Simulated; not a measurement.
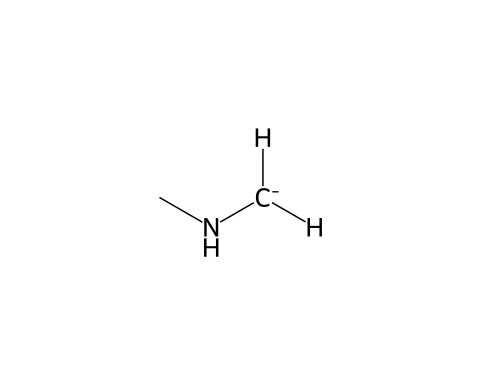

The species has charge −1 and is a spin singlet. Computed geometry: PBE0-D4/def2-TZVPD optimisation. No frequency run is at hand to confirm it as a minimum. Method: RKS PBE0-D4/def2-TZVPD.

Computed properties:

The species is C₂H₆N⁻ (`[CH2-]NC`).
- dispersion correction: −11.5 kJ/mol

Run time: the PBE0-D4/def2-TZVPD relaxation behind this (9 atoms in its input) took 45 s on 2 threads of Arm Neoverse V2. The host was shared, so the time is rough. The program was a development build.
